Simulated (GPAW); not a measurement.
# O₂ in line between two Nb chains: one junction, four ways to compute it

The conductance of O₂ in line between two Nb chains at zero bias, for electrons of each energy, on one geometry (GPAW), by PBE and DZP basis; PBE and SZP basis; PBE and SZ basis; RPBE and DZP basis. SZ, SZP and DZP are atomic-orbital bases of growing size. The atoms stand where they were built, without relaxation. Both spins are treated alike.

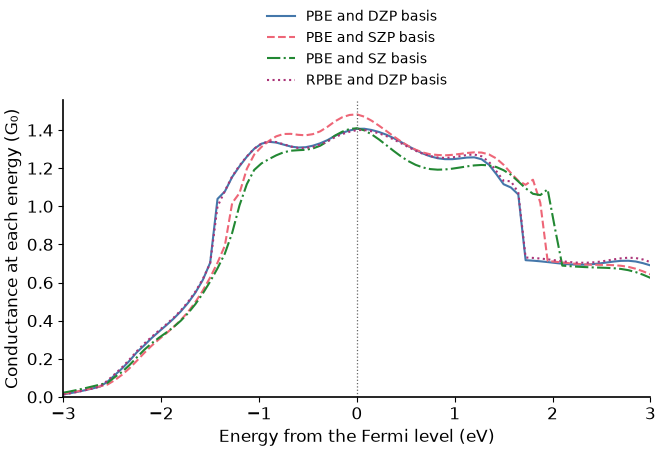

| run | conductance at the Fermi level (G₀ = 2e²/h) |
| --- | --- |
| PBE and DZP basis | 1.41 |
| PBE and SZP basis | 1.48 |
| PBE and SZ basis | 1.41 |
| RPBE and DZP basis | 1.40 |

At the Fermi level the conductances lie within 6 % of each other. Over the whole window the curves differ from the first one by 0.10, 0.12 and 0.01 (root mean square). The largest difference from the first one anywhere in the window is 0.42 G₀.

Measured cost of this study's runs, whether or not they are used above (GPAW, transmission, Nb7O, 16 atoms, k-mesh 1×1×2, transverse mesh 1×1), all on 1 thread of Arm Neoverse V2, shared host:

| level | basis | wall time |
| --- | --- | --- |
| PBE, LCAO | dzp | 5.1 min |
| PBE, LCAO | szp(dzp) | 3 min |
| PBE, LCAO | sz(dzp) | 2.4 min |
| RPBE, LCAO | dzp | 4.8 min |
